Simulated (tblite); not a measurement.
C5H11BOSi: geometry relaxation

- system: C5H11BOSi
- method: GFN2-xTB geometry optimisation, gas phase (tblite 0.8.0)

It belongs to a series of runs on one base structure; here: C replaced by Si.

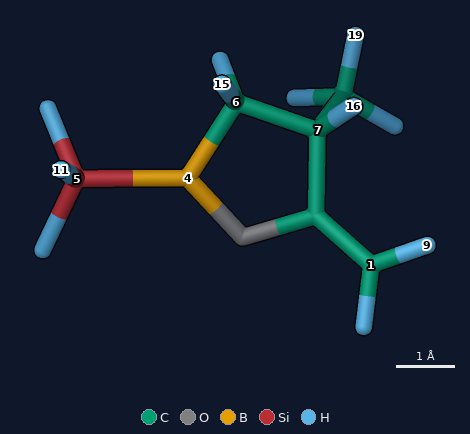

Figure 1. The input geometry (stick view, seen at a tilt; atoms are numbered from 1 in the order of the input).

Summary:

- outcome: converged
- total energy: −635.5669 eV
- hardware: 1 CPU thread, shared host
- wall time: 0.89 s
- peak memory: 0.18 GiB

The input:
```
{"job": {"kind": "relax", "xc": "GFN2-xTB", "basis": "xTB"}, "charge": 0, "multiplicity": 1}
C     -1.954700     1.923200     0.340300
C     -1.025800     1.011800     0.065900
O      0.182200     1.278200    -0.577900
B      1.187000     0.331100    -0.164200
Si     3.124800     0.371100    -0.189600
C      0.406100    -0.879300     0.524000
C     -1.023700    -0.434100     0.395300
C     -1.599100    -1.284000    -0.718200
H     -2.876000     1.669900     0.856600
H     -1.847300     2.963100     0.054400
H      3.554000     0.517200     1.211200
H      3.566900    -0.961800    -0.639600
H      3.630500     1.466100    -1.023800
H      0.611900    -1.760900    -0.116500
H      0.770900    -0.979400     1.551700
H     -1.550800    -0.665100     1.352500
H     -0.848300    -1.417900    -1.524300
H     -2.544800    -0.858300    -1.114900
H     -1.773700    -2.281500    -0.290300
```

The first line tells a small driver script what to run in tblite; the rest is the geometry in Å.

Run as:
```bash
OMP_NUM_THREADS=1 python <driver script> task.json out
```

What the program printed:
```
step      E/eV     max force
  0    -634.82903    2.619
  1    -635.05790    0.983
  2    -635.14548    1.060
  3    -635.21282    0.934
  4    -635.27914    0.427
  5    -635.30023    0.396
  6    -635.33159    0.501
  7    -635.35173    0.451
  8    -635.37576    0.311
  9    -635.39684    0.381
 10    -635.41163    0.326
 11    -635.42714    0.308
 12    -635.44150    0.327
 13    -635.45379    0.269
 14    -635.46389    0.249
 15    -635.47281    0.217
 16    -635.48063    0.262
 17    -635.48718    0.219
 18    -635.49232    0.158
 19    -635.49664    0.167
 20    -635.50092    0.171
 21    -635.50553    0.171
 22    -635.51063    0.174
 23    -635.51648    0.223
 24    -635.52340    0.209
 25    -635.53094    0.177
 26    -635.53741    0.174
 27    -635.54214    0.165
 28    -635.54503    0.111
 29    -635.54678    0.109
 30    -635.54843    0.104
 31    -635.55005    0.093
 32    -635.55192    0.099
 33    -635.55419    0.150
 34    -635.55690    0.159
 35    -635.55955    0.120
 36    -635.56150    0.092
 37    -635.56262    0.061
 38    -635.56333    0.062
 39    -635.56394    0.050
 40    -635.56443    0.046
 41    -635.56477    0.036
 42    -635.56501    0.034
 43    -635.56523    0.032
 44    -635.56542    0.030
 45    -635.56558    0.032
 46    -635.56570    0.029
 47    -635.56581    0.027
 48    -635.56592    0.027
 49    -635.56602    0.030
 50    -635.56611    0.021
 51    -635.56620    0.021
 52    -635.56629    0.023
 53    -635.56636    0.022
 54    -635.56642    0.019
 55    -635.56646    0.012
 56    -635.56650    0.013
 57    -635.56654    0.015
 58    -635.56657    0.016
 59    -635.56660    0.013
 60    -635.56663    0.015
 61    -635.56667    0.018
 62    -635.56670    0.018
 63    -635.56672    0.012
 64    -635.56674    0.011
 65    -635.56676    0.013
 66    -635.56679    0.017
 67    -635.56683    0.018
 68    -635.56686    0.014
 69    -635.56688    0.010
```

Trajectory as extended XYZ (Å, eV, eV/Å), 12 of the 70 frames kept, from step=0 to step=69:
```
19
Properties=species:S:1:pos:R:3:forces:R:3 step=0 energy=-634.82903
C    -1.9547    1.9232    0.3403    0.1820   0.0030  -0.1740
C    -1.0258    1.0118    0.0659    0.4680   0.3540  -0.4940
O     0.1822    1.2782   -0.5779    1.3870  -0.5730   1.1610
B     1.1870    0.3311   -0.1642   -2.1460   1.3450  -0.6680
Si    3.1248    0.3711   -0.1896   -0.2990   0.2210  -0.2540
C     0.4061   -0.8793    0.5240    1.6230   0.5130  -0.3720
C    -1.0237   -0.4341    0.3953   -1.0620  -1.2310   1.3880
C    -1.5991   -1.2840   -0.7182   -0.7130  -0.4420  -0.5910
H    -2.8760    1.6699    0.8566    0.4170  -0.0780  -0.1870
H    -1.8473    2.9631    0.0544    0.0580  -0.2900   0.0070
H     3.5540    0.5172    1.2112    0.2120   0.0400  -0.0930
H     3.5669   -0.9618   -0.6396    0.2600   0.1650  -0.0230
H     3.6305    1.4661   -1.0238    0.3370  -0.1350   0.0690
H     0.6119   -1.7609   -0.1165   -0.0350   0.0530   1.0300
H     0.7709   -0.9794    1.5517   -0.2590  -0.5240  -0.1940
H    -1.5508   -0.6651    1.3525   -0.0900   0.4020  -0.6150
H    -0.8483   -1.4179   -1.5243   -0.7180   0.3610   0.2240
H    -2.5448   -0.8583   -1.1149    0.5990  -0.4140   0.1420
H    -1.7737   -2.2815   -0.2903   -0.2210   0.2310  -0.3570
19
Properties=species:S:1:pos:R:3:forces:R:3 step=6 energy=-635.33159
C    -1.9249    1.9049    0.3080    0.0370  -0.1060  -0.0220
C    -1.0023    0.9889    0.0604   -0.1020   0.3720   0.0790
O     0.2215    1.3480   -0.4596    0.2790  -0.4070   0.0860
B     1.1402    0.3959   -0.1841   -0.0610  -0.0820   0.2810
Si    3.0777    0.4063   -0.2237    0.1130   0.0890  -0.0700
C     0.4373   -0.8532    0.5267    0.1530  -0.1170   0.0280
C    -1.0394   -0.4761    0.4175   -0.1900  -0.1880  -0.0020
C    -1.6415   -1.3144   -0.7111   -0.1940  -0.0390  -0.2520
H    -2.8214    1.6368    0.8197   -0.3370  -0.1110   0.0060
H    -1.8133    2.9375    0.0413    0.1320   0.0510  -0.0560
H     3.5745    0.5277    1.1558    0.0600   0.0850   0.0160
H     3.6004   -0.9016   -0.6436    0.0740   0.0200  -0.1100
H     3.7086    1.4477   -1.0183    0.2320   0.1080  -0.1130
H     0.6439   -1.7943    0.0164   -0.0180  -0.0740  -0.0470
H     0.7651   -1.0338    1.5494   -0.0310   0.2410   0.1600
H    -1.6086   -0.6291    1.3398    0.0350   0.0420  -0.0770
H    -0.9286   -1.3678   -1.5365   -0.1010  -0.0390   0.0280
H    -2.5582   -0.8871   -1.1149   -0.0920  -0.0120   0.1970
H    -1.8409   -2.3269   -0.3505    0.0120   0.1670  -0.1310
19
Properties=species:S:1:pos:R:3:forces:R:3 step=13 energy=-635.45379
C    -1.9235    1.8768    0.2926   -0.0480  -0.0070  -0.0680
C    -0.9895    0.9623    0.0855    0.0760   0.2390   0.0960
O     0.2703    1.3170   -0.3443    0.0730   0.0400  -0.1160
B     1.1787    0.3532   -0.0999   -0.0450   0.0610  -0.0750
Si    3.1243    0.4637   -0.2647    0.1810  -0.0940   0.1040
C     0.4313   -0.8937    0.5660   -0.0540  -0.0350   0.0140
C    -1.0521   -0.5122    0.4066   -0.1030   0.0770   0.0130
C    -1.7006   -1.3028   -0.7346   -0.0100  -0.0770  -0.0340
H    -2.8705    1.6100    0.7242   -0.0450  -0.0280  -0.1220
H    -1.7688    2.9115    0.0393    0.0310  -0.0460   0.0420
H     3.6327    0.5884    1.1211    0.0740   0.0550  -0.1120
H     3.6596   -0.8407   -0.7112    0.0130   0.1060  -0.0320
H     3.8442    1.4745   -1.0587   -0.1890  -0.0620   0.0650
H     0.6514   -1.8517    0.1001   -0.0080  -0.1100   0.0760
H     0.7145   -0.9729    1.6171   -0.0690  -0.0850   0.0450
H    -1.6459   -0.6281    1.3172    0.0680  -0.1820   0.0060
H    -1.0268   -1.3422   -1.5881   -0.0570   0.1330  -0.0810
H    -2.6526   -0.8766   -1.0501    0.1030   0.1020   0.0740
H    -1.8866   -2.3271   -0.4255    0.0110  -0.0860   0.1050
19
Properties=species:S:1:pos:R:3:forces:R:3 step=19 energy=-635.49664
C    -1.9280    1.8698    0.2656    0.0830  -0.0310  -0.0190
C    -0.9712    0.9675    0.1068   -0.0730  -0.0580  -0.0700
O     0.2994    1.3103   -0.3160   -0.0880  -0.0350   0.1270
B     1.1957    0.3296   -0.0826   -0.0270  -0.0180   0.0590
Si    3.1476    0.4587   -0.2548    0.0530  -0.0210   0.0130
C     0.4255   -0.9116    0.5826   -0.0460  -0.0500   0.0350
C    -1.0523   -0.5181    0.4031    0.0200   0.0340   0.0330
C    -1.7163   -1.2946   -0.7391    0.0170   0.0950   0.0320
H    -2.9044    1.5915    0.6276    0.1310   0.0080  -0.0750
H    -1.7517    2.9101    0.0533   -0.0390  -0.0340  -0.0250
H     3.7069    0.6370    1.1018    0.0270  -0.0370  -0.0660
H     3.7062   -0.8088   -0.7605    0.0170   0.0110   0.0420
H     3.8239    1.4816   -1.0634   -0.1630   0.0370  -0.0060
H     0.6364   -1.8950    0.1648    0.0140  -0.0070  -0.0260
H     0.6592   -0.9746    1.6485    0.0690  -0.0080   0.0040
H    -1.6398   -0.6881    1.3103    0.0200   0.0830  -0.0100
H    -1.0908   -1.2910   -1.6290    0.0440   0.0050   0.0080
H    -2.6688   -0.8401   -0.9971   -0.0860  -0.0230   0.0210
H    -1.8875   -2.3249   -0.4293    0.0250   0.0490  -0.0760
19
Properties=species:S:1:pos:R:3:forces:R:3 step=25 energy=-635.53094
C    -1.9083    1.8586    0.2126   -0.0410  -0.0200  -0.0060
C    -0.9501    0.9541    0.1149    0.0780  -0.0020   0.1080
O     0.3362    1.2919   -0.2285    0.1250  -0.0160  -0.0140
B     1.2098    0.2882   -0.0137    0.1180  -0.1120   0.0250
Si    3.1586    0.4416   -0.2401   -0.1210   0.1060  -0.0740
C     0.4119   -0.9540    0.6152    0.0630   0.0510  -0.0190
C    -1.0559   -0.5272    0.4125    0.1050  -0.0010   0.0510
C    -1.7391   -1.2558   -0.7456    0.0420  -0.0500   0.0960
H    -2.8983    1.5584    0.4887   -0.1430   0.0030   0.0570
H    -1.7400    2.9027    0.0311    0.0470   0.0280  -0.0990
H     3.8202    0.6580    1.0502    0.0460  -0.0180   0.1310
H     3.7740   -0.7765   -0.7812    0.0030  -0.0650  -0.0220
H     3.6670    1.5279   -1.0823   -0.0500   0.0390  -0.0630
H     0.6245   -1.9475    0.2175   -0.0600   0.0840  -0.0500
H     0.6492   -0.9985    1.6848   -0.0780  -0.0520  -0.0410
H    -1.6397   -0.6894    1.3208   -0.1070   0.0590   0.0020
H    -1.1387   -1.2039   -1.6531   -0.0630   0.0970   0.0370
H    -2.7194   -0.8180   -0.9261    0.0590  -0.0210  -0.0910
H    -1.8716   -2.3014   -0.4851   -0.0240  -0.1120  -0.0280
19
Properties=species:S:1:pos:R:3:forces:R:3 step=31 energy=-635.55005
C    -1.9019    1.8515    0.1911    0.0200   0.0010  -0.0210
C    -0.9320    0.9534    0.1337    0.0220   0.0050   0.0180
O     0.3642    1.2795   -0.1891    0.0170   0.0350  -0.0220
B     1.2269    0.2620    0.0179   -0.0220   0.0480   0.0440
Si    3.1641    0.4470   -0.2381   -0.0220   0.0190  -0.0010
C     0.4107   -0.9688    0.6302   -0.0260  -0.0180   0.0140
C    -1.0506   -0.5255    0.4314   -0.0680  -0.0470  -0.0200
C    -1.7364   -1.2476   -0.7306   -0.0260  -0.0170  -0.0880
H    -2.9018    1.5533    0.4502    0.0270   0.0330   0.0090
H    -1.7288    2.8924   -0.0128    0.0080  -0.0100  -0.0490
H     3.8626    0.6540    1.0434   -0.0140   0.0260  -0.0220
H     3.7897   -0.7686   -0.7863   -0.0140   0.0350  -0.0380
H     3.5729    1.5580   -1.1074    0.0240  -0.0330   0.0090
H     0.6060   -1.9529    0.2084   -0.0200  -0.0160  -0.0280
H     0.6369   -1.0356    1.6977   -0.0130  -0.0820   0.0360
H    -1.6571   -0.6676    1.3277   -0.0070  -0.0290   0.0720
H    -1.1553   -1.1472   -1.6448    0.0720  -0.0010   0.0020
H    -2.7198   -0.8203   -0.9164   -0.0130   0.0070   0.0500
H    -1.8602   -2.3077   -0.5138    0.0540   0.0420   0.0330
19
Properties=species:S:1:pos:R:3:forces:R:3 step=38 energy=-635.56333
C    -1.8889    1.8543    0.1619   -0.0070   0.0040  -0.0130
C    -0.9232    0.9506    0.1533   -0.0200   0.0190  -0.0080
O     0.3776    1.2676   -0.1553   -0.0150  -0.0180   0.0190
B     1.2300    0.2481    0.0753   -0.0170  -0.0090  -0.0180
Si    3.1549    0.4580   -0.2338    0.0330  -0.0200   0.0120
C     0.3962   -0.9912    0.6551   -0.0040  -0.0140   0.0170
C    -1.0577   -0.5257    0.4553   -0.0210  -0.0010  -0.0040
C    -1.7273   -1.2325   -0.7260   -0.0060  -0.0120   0.0070
H    -2.8916    1.5721    0.4266    0.0020   0.0400  -0.0300
H    -1.7049    2.8824   -0.0914   -0.0010   0.0030   0.0200
H     3.8884    0.6750    1.0264    0.0010   0.0250  -0.0400
H     3.7865   -0.7349   -0.8227   -0.0200   0.0030  -0.0050
H     3.5187    1.5654   -1.1271    0.0100   0.0040   0.0320
H     0.5747   -1.9544    0.1783    0.0320  -0.0010  -0.0160
H     0.6029   -1.1318    1.7184    0.0330  -0.0190   0.0250
H    -1.6705   -0.6727    1.3486    0.0030   0.0000  -0.0010
H    -1.1356   -1.0982   -1.6317   -0.0460   0.0000   0.0420
H    -2.7227   -0.8245   -0.8946    0.0430  -0.0230  -0.0210
H    -1.8174   -2.2985   -0.5240   -0.0010   0.0180  -0.0170
19
Properties=species:S:1:pos:R:3:forces:R:3 step=44 energy=-635.56542
C    -1.8855    1.8559    0.1481   -0.0070   0.0040   0.0110
C    -0.9230    0.9484    0.1598    0.0000  -0.0060  -0.0070
O     0.3811    1.2611   -0.1374   -0.0020  -0.0010   0.0070
B     1.2308    0.2390    0.0907    0.0000   0.0010   0.0110
Si    3.1545    0.4569   -0.2329   -0.0050  -0.0150   0.0110
C     0.3932   -1.0014    0.6659    0.0050   0.0120  -0.0140
C    -1.0608   -0.5294    0.4627    0.0110   0.0140   0.0130
C    -1.7291   -1.2302   -0.7224    0.0050   0.0050   0.0160
H    -2.8944    1.5842    0.3979   -0.0090   0.0060  -0.0160
H    -1.6957    2.8841   -0.1019    0.0260  -0.0130   0.0050
H     3.9071    0.6914    1.0102    0.0050   0.0000   0.0040
H     3.7868   -0.7280   -0.8358   -0.0160  -0.0050   0.0020
H     3.5017    1.5714   -1.1208    0.0070   0.0260  -0.0130
H     0.5763   -1.9579    0.1756   -0.0050   0.0100   0.0020
H     0.6025   -1.1565    1.7282   -0.0080   0.0020  -0.0270
H    -1.6749   -0.6745    1.3553    0.0000  -0.0060  -0.0040
H    -1.1441   -1.0799   -1.6277    0.0150  -0.0080  -0.0060
H    -2.7255   -0.8275   -0.8892   -0.0140  -0.0060   0.0060
H    -1.8108   -2.2979   -0.5336   -0.0070  -0.0190   0.0000
19
Properties=species:S:1:pos:R:3:forces:R:3 step=50 energy=-635.56611
C    -1.8857    1.8575    0.1492    0.0050   0.0030  -0.0150
C    -0.9260    0.9472    0.1606   -0.0040  -0.0040   0.0110
O     0.3784    1.2632   -0.1335   -0.0040   0.0010   0.0080
B     1.2297    0.2427    0.0939    0.0040   0.0030  -0.0010
Si    3.1538    0.4586   -0.2325   -0.0040   0.0200  -0.0030
C     0.3930   -1.0000    0.6633    0.0100  -0.0050   0.0000
C    -1.0620   -0.5300    0.4643    0.0120  -0.0070  -0.0010
C    -1.7287   -1.2337   -0.7199   -0.0010  -0.0030   0.0020
H    -2.8990    1.5942    0.3888    0.0010  -0.0010  -0.0020
H    -1.6824    2.8826   -0.1010    0.0010   0.0160   0.0040
H     3.9093    0.6943    1.0090    0.0030  -0.0130   0.0000
H     3.7752   -0.7314   -0.8378   -0.0080   0.0090   0.0060
H     3.5066    1.5766   -1.1182   -0.0090  -0.0170   0.0060
H     0.5768   -1.9539    0.1690   -0.0030  -0.0010  -0.0140
H     0.6031   -1.1625    1.7233   -0.0010   0.0070   0.0070
H    -1.6750   -0.6765    1.3576    0.0080   0.0000  -0.0060
H    -1.1402   -1.0840   -1.6231   -0.0050  -0.0050  -0.0110
H    -2.7257   -0.8334   -0.8880   -0.0090   0.0040  -0.0050
H    -1.8110   -2.3021   -0.5325    0.0050  -0.0080   0.0140
19
Properties=species:S:1:pos:R:3:forces:R:3 step=56 energy=-635.56650
C    -1.8845    1.8589    0.1441    0.0010   0.0020   0.0060
C    -0.9267    0.9467    0.1631    0.0060   0.0040  -0.0030
O     0.3784    1.2654   -0.1241    0.0070   0.0080   0.0010
B     1.2300    0.2447    0.0987    0.0000   0.0020   0.0070
Si    3.1519    0.4626   -0.2299    0.0040   0.0050  -0.0030
C     0.3945   -1.0011    0.6616   -0.0130   0.0000  -0.0010
C    -1.0608   -0.5313    0.4639   -0.0100   0.0000  -0.0080
C    -1.7297   -1.2361   -0.7185   -0.0010  -0.0030  -0.0040
H    -2.9003    1.5990    0.3766   -0.0020   0.0000  -0.0030
H    -1.6737    2.8846   -0.0992   -0.0090   0.0010  -0.0030
H     3.9159    0.6909    1.0069    0.0030  -0.0020   0.0090
H     3.7671   -0.7283   -0.8373    0.0040  -0.0070  -0.0080
H     3.5013    1.5784   -1.1181   -0.0020  -0.0020   0.0020
H     0.5767   -1.9531    0.1628    0.0100   0.0030   0.0010
H     0.6029   -1.1650    1.7220    0.0050  -0.0080  -0.0030
H    -1.6721   -0.6791    1.3579    0.0000   0.0000   0.0030
H    -1.1436   -1.0870   -1.6239   -0.0070  -0.0070   0.0010
H    -2.7277   -0.8364   -0.8854    0.0050  -0.0070   0.0030
H    -1.8094   -2.3046   -0.5286   -0.0020   0.0080   0.0050
19
Properties=species:S:1:pos:R:3:forces:R:3 step=63 energy=-635.56672
C    -1.8840    1.8612    0.1428   -0.0020  -0.0040  -0.0070
C    -0.9259    0.9490    0.1634    0.0020   0.0010  -0.0010
O     0.3804    1.2692   -0.1173    0.0000   0.0030  -0.0010
B     1.2316    0.2479    0.1046   -0.0030   0.0020   0.0000
Si    3.1533    0.4636   -0.2272   -0.0060  -0.0090   0.0040
C     0.3950   -1.0003    0.6599    0.0000  -0.0010   0.0010
C    -1.0605   -0.5300    0.4622   -0.0020  -0.0010  -0.0030
C    -1.7311   -1.2380   -0.7175   -0.0010  -0.0030  -0.0010
H    -2.9011    1.6009    0.3690    0.0020  -0.0060   0.0000
H    -1.6744    2.8874   -0.1000    0.0000  -0.0050   0.0030
H     3.9203    0.6870    1.0091    0.0040   0.0000  -0.0030
H     3.7627   -0.7280   -0.8408    0.0030   0.0020  -0.0010
H     3.4976    1.5791   -1.1168    0.0080   0.0070   0.0010
H     0.5808   -1.9494    0.1569   -0.0030   0.0030  -0.0110
H     0.6035   -1.1718    1.7190   -0.0050   0.0010   0.0040
H    -1.6707   -0.6785    1.3570    0.0010   0.0070   0.0020
H    -1.1478   -1.0937   -1.6254   -0.0010   0.0010   0.0050
H    -2.7301   -0.8409   -0.8842    0.0050   0.0010   0.0050
H    -1.8096   -2.3055   -0.5221   -0.0030   0.0010   0.0020
19
Properties=species:S:1:pos:R:3:forces:R:3 step=69 energy=-635.56688
C    -1.8851    1.8603    0.1389   -0.0010   0.0040   0.0050
C    -0.9251    0.9504    0.1618   -0.0040  -0.0020  -0.0040
O     0.3818    1.2731   -0.1133   -0.0020  -0.0090  -0.0040
B     1.2325    0.2515    0.1090    0.0060  -0.0020  -0.0020
Si    3.1544    0.4627   -0.2251    0.0070   0.0030   0.0020
C     0.3952   -0.9990    0.6585    0.0060   0.0030  -0.0030
C    -1.0598   -0.5285    0.4605    0.0000   0.0010   0.0070
C    -1.7329   -1.2401   -0.7153   -0.0020   0.0030   0.0030
H    -2.9019    1.5975    0.3634    0.0000  -0.0050  -0.0060
H    -1.6764    2.8876   -0.0992   -0.0030   0.0020  -0.0040
H     3.9259    0.6832    1.0091    0.0000  -0.0060  -0.0030
H     3.7619   -0.7274   -0.8445   -0.0050   0.0070   0.0050
H     3.5005    1.5809   -1.1114    0.0040   0.0020   0.0020
H     0.5828   -1.9435    0.1473   -0.0030  -0.0010   0.0040
H     0.6009   -1.1771    1.7171    0.0020  -0.0050  -0.0080
H    -1.6691   -0.6735    1.3564   -0.0010  -0.0010   0.0070
H    -1.1514   -1.0994   -1.6247   -0.0010   0.0010  -0.0010
H    -2.7317   -0.8427   -0.8803   -0.0040   0.0040  -0.0030
H    -1.8124   -2.3067   -0.5157    0.0000   0.0000   0.0020
```

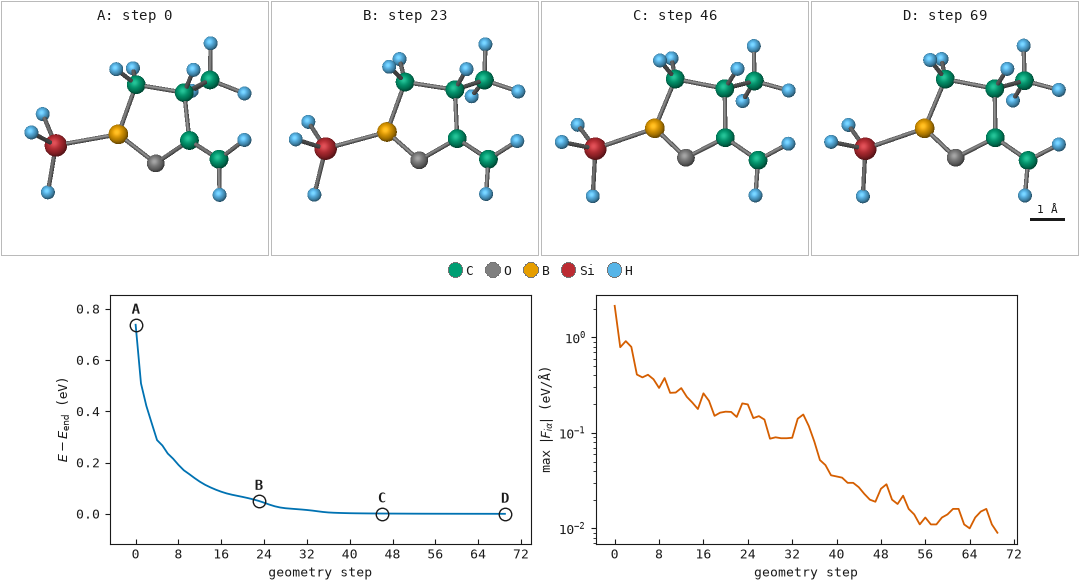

Figure 2. Frames of the relaxation (ball-and-stick view, seen at a tilt) above the curves, on which the letters mark them (steps are counted from 0).

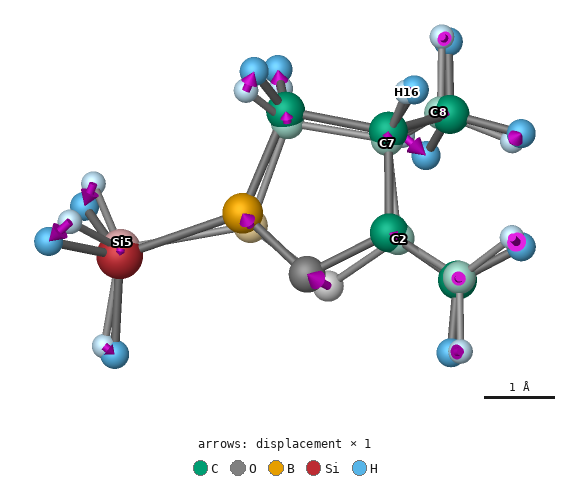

Figure 3. Start (faint) and end (solid) with the displacements as pink arrows, at true length (ball-and-stick view, seen at a tilt). The two geometries are laid on each other by the best rigid fit. The energy falls by 0.738 eV in 69 geometry steps. Largest force component: 2.1 eV/Å at the start, 0.009 eV/Å at the end. The atom that moves furthest after the best rigid fit is O3 (0.51 Å). By element the largest moves are O 0.51 Å, H 0.49 Å, B 0.29 Å, C 0.22 Å, Si 0.10 Å. Among the contacts that change: O3–B4 1.441 → 1.348 Å, C6–C7 1.503 → 1.542 Å, C2–C7 1.483 → 1.515 Å, C7–H16 1.117 → 1.093 Å. Among the angles that change: O3–B4–Si5 132.8° → 120.6°, Si5–B4–C6 120.7° → 130.9°, B4–C6–H14 105.2° → 115.2°. (Atoms are counted from 1 in the order of the input.)

Hardware: one thread of Arm Neoverse N1. The machine was shared with other jobs.
